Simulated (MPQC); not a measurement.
# PF3 (phosphorus trifluoride): UB1LYP/jorge-TZP

What is the vertical ionisation energy of PF3 (phosphorus trifluoride) at UB1LYP/jorge-TZP? 

The calculation is run with MPQC 2.3.1.

### Step 1. The system as given

PF3: 4 atoms, total charge 0, spin state singlet. As SMILES, `FP(F)F`. Geometry: relaxed at PBE0-D4/def2-TZVP.

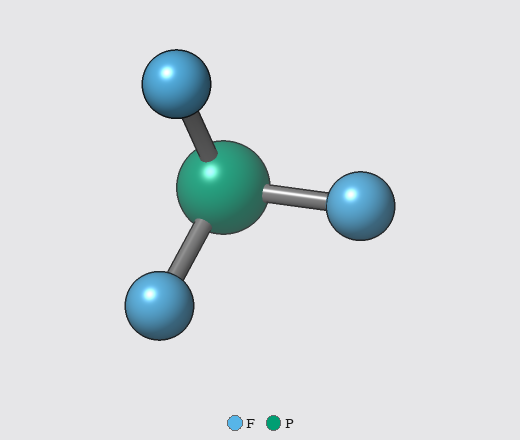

Viewed from a chosen angle; fluorine blue, phosphorus teal.

### Step 2. Energy and forces at UB1LYP/jorge-TZP

Contents of job.in:

```
% F3P
molecule<Molecule>: (
    symmetry = auto
    unit = angstrom
    { atoms geometry } = {
        F  [ 0.834400    -0.663200     0.874500 ]
        P  [ -0.297500     0.314600     0.392300 ]
        F  [ -1.061900    -0.696500    -0.536900 ]
        F  [ 0.525000     1.045200    -0.730000 ]
    }
)
basis<GaussianBasisSet>: (
    name = "jorge-TZP"
    molecule = $:molecule
    basisdir = "."
    puream = yes
)
mpqc: (
    checkpoint = no
    savestate = no
    restart = no
    do_energy = yes
    do_gradient = yes
    optimize = no
    mole<UKS>: (
        molecule = $:molecule
        basis = $:basis
        total_charge = 0
        multiplicity = 1
        memory = 1000000000
        print_evals = yes
        print_npa = yes
        maxiter = 60
        functional<SumDenFunctional>: (
            a0 = 0.25
            coefs = [ 0.75 0.75 1 ]
            funcs: [ <SlaterXFunctional>: () <Becke88XFunctional>: () <LYPCFunctional>: () ]
        )
        integrator<RadialAngularIntegrator>: ( grid = coarse )
        guess_wavefunction<UHF>: (
            molecule = $:molecule
            total_charge = 0
            multiplicity = 1
            memory = 1000000000
            value_accuracy = 1e-3
            basis<GaussianBasisSet>: (
                name = "3-21G"
                molecule = $:molecule
            )
        )
    )
)
```

The basis set jorge-TZP is read from a file made from the Basis Set Exchange's data (not shown).

The run is started by

```
mpqc job.in > job.out
```

Standard output:

```text
MPQC: Massively Parallel Quantum Chemistry
[...]
      USCF::init: total charge = 0
[...]
      iter     1 energy = -630.5045205351 delta = 2.41717e-01
[...]
  Integrated electron density error = 0.000990475365
  iter     1 energy = -640.4038523405 delta = 6.02614e-02
  Integrated electron density error = 0.001155368418
  iter     2 energy = -641.0396962775 delta = 1.97433e-02
[...]
  Integrated electron density error = 0.000106715165
  iter    19 energy = -641.0588455785 delta = 1.52752e-07
  Integrated electron density error = 0.000106715011
  iter    20 energy = -641.0588455785 delta = 3.61123e-08
  Integrated electron density error = 0.000106714929
  iter    21 energy = -641.0588456490 delta = 1.29435e-08
[...]
  <S^2>      = -0.000000
  total scf energy = -641.0588456490
[...]
  Integrated electron density error = 0.000106714212
  Total Gradient:
[...]
Value of the MolecularEnergy: -641.0588456490
  Gradient of the MolecularEnergy:
      1   -0.0068473286
      2    0.0074011336
      3   -0.0034434759
      4    0.0061280523
      5   -0.0090358723
      6   -0.0116134743
      7    0.0053226874
      8    0.0062876030
      9    0.0063840405
     10   -0.0046034112
     11   -0.0046528643
     12    0.0086729098
[...]
        symmetry = cs
[...]
        nbasis = 133
[...]
      nalpha = 21
      nbeta = 21
[...]
```

Wall time 44 s (1 thread of Intel Xeon Platinum 8559C (Emerald Rapids), shared host); peak memory 0.51 GiB.

### Step 3. The doublet cation at the same level

Contents of mol.in:

```
molecule<Molecule>: (
  symmetry = auto
  unit = angstrom
  { atoms geometry } = {
    F  [ 0.834400 -0.663200 0.874500 ]
    P  [ -0.297500 0.314600 0.392300 ]
    F  [ -1.061900 -0.696500 -0.536900 ]
    F  [ 0.525000 1.045200 -0.730000 ]
  }
)
basis<GaussianBasisSet>: (
  name = "jorge-TZP"
  molecule = $:molecule
  basisdir = "."
  puream = yes
)
mpqc: (
  checkpoint = no
  savestate = no
  restart = no
  do_energy = yes
  do_gradient = yes
  optimize = no
  mole<UKS>: (
    molecule = $:molecule
    basis = $:basis
    total_charge = 1
    multiplicity = 2
    memory = 1000000000
    print_evals = yes
    print_npa = yes
    maxiter = 60
    functional<SumDenFunctional>: (
      a0 = 0.25
      coefs = [ 0.75 0.75 1 ]
      funcs: [ <SlaterXFunctional>: () <Becke88XFunctional>: () <LYPCFunctional>: () ]
    )
    integrator<RadialAngularIntegrator>: ( grid = coarse )
    guess_wavefunction<UHF>: (
      molecule = $:molecule
      total_charge = 1
      multiplicity = 2
      memory = 1000000000
      value_accuracy = 1e-3
      basis<GaussianBasisSet>: (
        name = "3-21G"
        molecule = $:molecule
      )
    )
  )
)
```

The basis set jorge-TZP is read from a file made from the Basis Set Exchange's data (not shown).

The run is started by

```
mpqc -o mol.out mol.in
```

Standard output:

```text
MPQC: Massively Parallel Quantum Chemistry
[...]
      USCF::init: total charge = 1
[...]
      iter     1 energy = -629.0659241096 delta = 2.33584e-01
[...]
  Integrated electron density error = 0.000898527786
  iter     1 energy = -639.9757946291 delta = 5.81754e-02
  Integrated electron density error = 0.001049968327
  iter     2 energy = -640.5949992334 delta = 1.91786e-02
[...]
  Integrated electron density error = 0.000105644619
  iter    26 energy = -640.6196662908 delta = 3.05181e-08
  Integrated electron density error = 0.000105644560
  iter    27 energy = -640.6196662908 delta = 2.05687e-08
  Integrated electron density error = 0.000105644596
  iter    28 energy = -640.6196662908 delta = 1.00040e-08
[...]
  <S^2>      = 0.753179
  total scf energy = -640.6196662908
[...]
  Integrated electron density error = 0.000105642718
  Total Gradient:
[...]
Value of the MolecularEnergy: -640.6196662908
  Gradient of the MolecularEnergy:
      1    0.0295236223
      2   -0.0272272812
      3   -0.0175876773
      4   -0.0652360987
      5    0.0662826512
      6    0.0823470732
      7    0.0092563102
      8   -0.0289771715
      9   -0.0318940752
     10    0.0264561662
     11   -0.0100781985
     12   -0.0328653207
[...]
        symmetry = cs
[...]
        nbasis = 133
[...]
      nalpha = 21
      nbeta = 20
[...]
```

It took 60 s on 1 thread of Intel Xeon Platinum 8559C (Emerald Rapids), shared host; peak memory 0.51 GiB.

### Step 4. Outcome

Level: UB1LYP/jorge-TZP.

```
                                          quantity          value
                         singlet PF3: total energy  -641.05885 Eh
             singlet PF3: largest force on an atom     0.820 eV/Å
                      doublet cation: total energy  -640.61967 Eh
                              doublet cation: ⟨S²⟩          0.753
          doublet cation: largest force on an atom     6.388 eV/Å
vertical ionisation energy (to the doublet cation)      11.951 eV
```

**Reading.** Removing an electron at fixed nuclei costs 11.95 eV (1153 kJ/mol). The largest force (singlet PF3) is 0.82 eV/Å: the shape isn't a stationary point for this species at this level.
